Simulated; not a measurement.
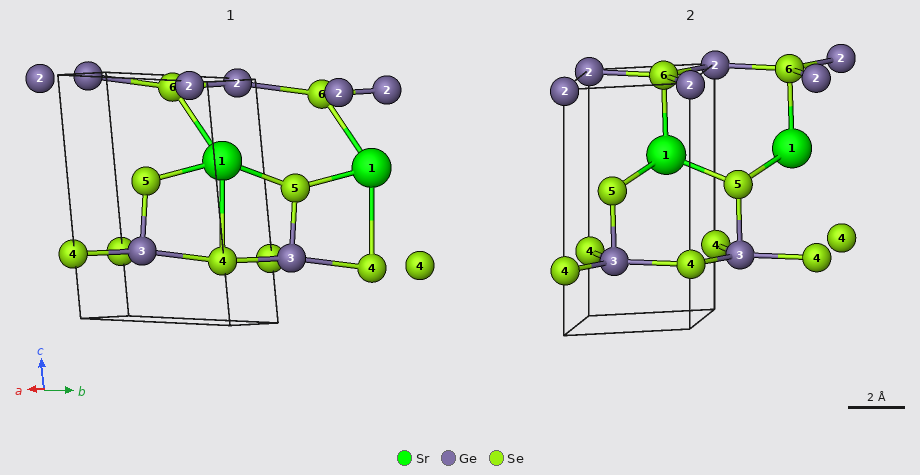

Two geometries of solid SrGe₂Se₃ (built on the MnCd2Te3-156 type type), drawn at one scale. One is the start of a relaxation, the other its converged end. Style: ball-and-stick. Shown: the cell of the calculation, repeated 1 × 2 × 1 with one cell outlined, slightly off an axis.

Theory: DFT, PBEsol, plane waves, PAW. (plane-wave cutoff 420 eV; k-point mesh 6 × 6 × 2; occupations fermi dirac; smearing width 0.05 eV; no spin polarisation; cell and atoms relaxed; force threshold 0.01 eV/Å; at most 120 steps)

Q: Which of the two is the end point?

A: Structure 1 is the relaxed one. Case: shaken. Over 30 accepted moves (37 points after the start) the energy falls by 193 meV per atom. The largest force component goes from 0.6 to 0.009 eV/Å. The pressure goes from −0.39 to −0.02 GPa. The line search rejected the trial steps at points 9, 21, 24, 33, 35 of the run. At 2 points the geometry stayed and the basis and grid were re-selected for the new cell (energy shift of 5.5 meV per atom at most each time). The largest move relative to the cell is that of Sr1, 1.09 Å roughly along [3 2 0]. Largest moves by element: Sr 1.09 Å, Se 0.99 Å, Ge 0.69 Å. The drawn cell changes as follows: a 4.804 → 4.069 Å (−15.3 %), b 4.833 → 5.761 Å (+19.2 %), c 9.031 → 9.124 Å (+1.0 %), α 90.1° → 101.9°, β 89.9° → 77.0°, γ 120.0° → 134.9°; the volume changes by −18.9 %. Some distances before and after: Sr1–Se5 5.600 → 3.011 Å, Sr1–Se6 5.608 → 3.152 Å, Ge3–Se4 5.489 → 3.074 Å, Sr1–Se4 4.538 → 3.639 Å. New bonds form, among them: Sr1–Se4 (4.54 → 3.64 Å), Sr1–Se5 (5.60 → 3.01 Å), Sr1–Se6 (5.61 → 3.15 Å). Bond angles that change, for instance: Se5–Sr1–Se5 110.3° → 146.5°, Sr1–Se5–Sr1 110.3° → 146.5°, Se5–Sr1–Se6 109.7° → 77.5°. The space group stays P1 (No. 1).

Cost: the PBEsol relaxation behind this (6 atoms in its input) needed 7.7 min on 2 threads of Arm Neoverse V2, with a peak memory of 0.61 GiB. Command: `dft run input.yaml --threads 2 --pin off --max-ram 2211MiB --backend cpu --events-out ev --progress --plain --runs-dir out`. The host was shared, so the time is rough. The program was a development build.
